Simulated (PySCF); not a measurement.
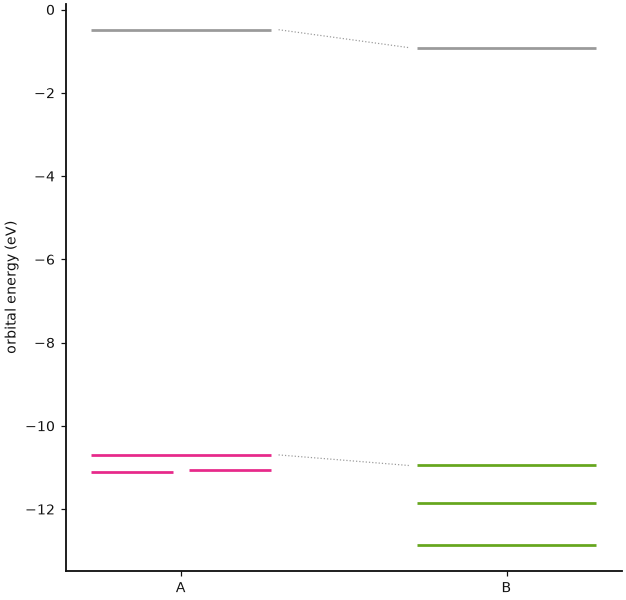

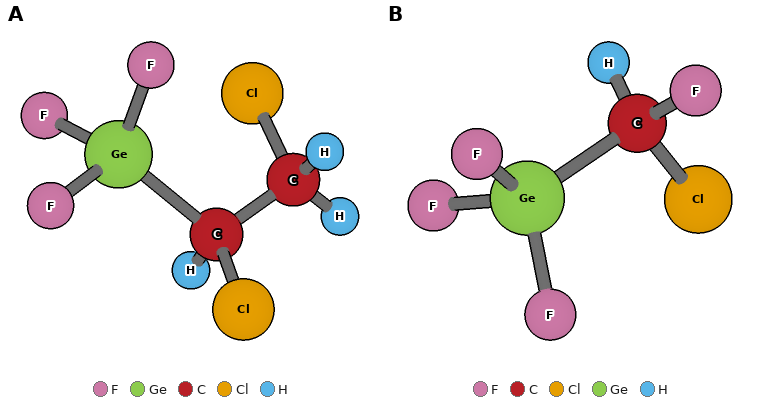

Related molecules: A is C₂H₃Cl₂F₃Ge, SMILES [F][Ge]([F])([F])[C@H](Cl)CCl, singlet; B is CHClF₄Ge, SMILES F[C@@H](Cl)[Ge]([F])([F])[F], singlet. Frontier orbital energies, CAM-B3LYP/def2-SVPD in PySCF 2.14.0, at a GFN2-xTB geometry (no frequency check); drawn are at most three filled levels and, in grey, the LUMO with any level within 0.03 eV of it; dotted lines join the HOMOs and the LUMOs.

What does the change do to the frontier levels?

From A to B the HOMO falls by 0.25 eV and the LUMO falls by 0.43 eV, so the separation goes from 10.21 to 10.04 eV.

Limits of at least one run: one conformer of a flexible molecule; the tight-binding geometry is rougher than a DFT one and adds to the error.

Cost: of two timed runs behind this (TDDFT CAM-B3LYP/def2-SVPD; inputs of 8 to 11 atoms), the shorter took 73 s of wall time and the longer 2.1 min, on one thread of Arm Neoverse N1. The hosts were shared with other jobs, which can slow a run.
